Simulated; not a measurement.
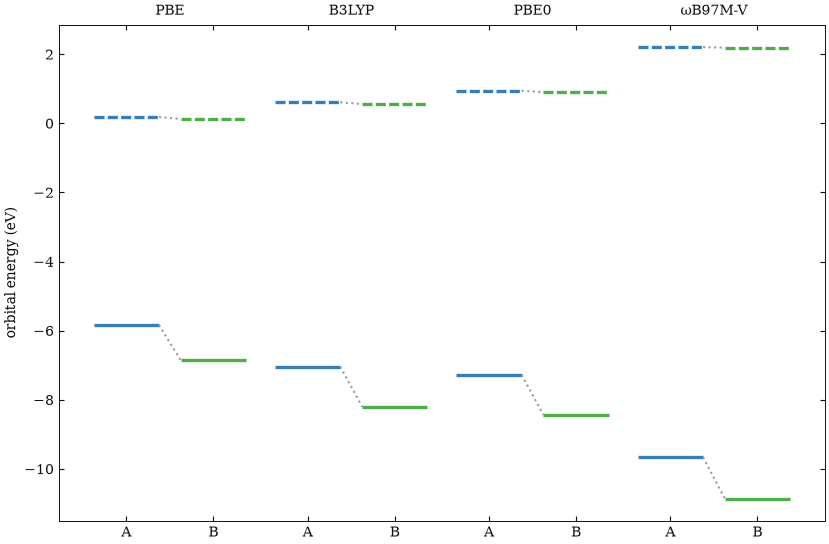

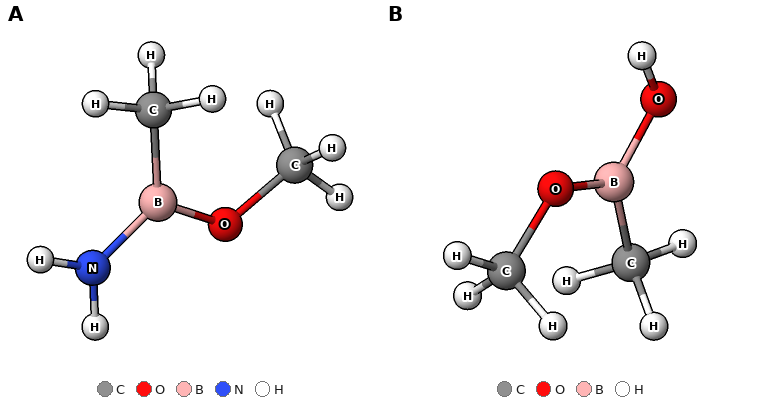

One change: A, C₂H₈BNO (SMILES COB(C)N), becomes B, C₂H₇BO₂ (SMILES COB(C)O). NH₂ on B is replaced by OH. HOMO (solid) and LUMO (dashed) computed in def2-TZVPP at PBE0-D4/def2-TZVP geometries, both minima by their frequencies, gas phase. Empty levels above zero depend strongly on the basis.

Question: What does the change do to HOMO and LUMO?

Answer: PBE: the HOMO falls by 1.02 eV, the LUMO falls by 0.06 eV, and the separation goes from 6.02 to 6.98 eV. B3LYP: the HOMO falls by 1.15 eV, the LUMO falls by 0.05 eV, and the separation goes from 7.66 to 8.76 eV. PBE0: the HOMO falls by 1.15 eV, the LUMO falls by 0.04 eV, and the separation goes from 8.23 to 9.34 eV. ωB97M-V: the HOMO falls by 1.19 eV, the LUMO hardly moves, and the separation goes from 11.87 to 13.05 eV.

Question: Do the functionals agree on the effect?

Answer: They agree on the direction for both levels; the HOMO shift lies between −1.19 and −1.02 eV and the LUMO shift between −0.06 and −0.01 eV, while the separations themselves differ by up to 6.1 eV between functionals.

Caveats: one conformer of each flexible molecule.
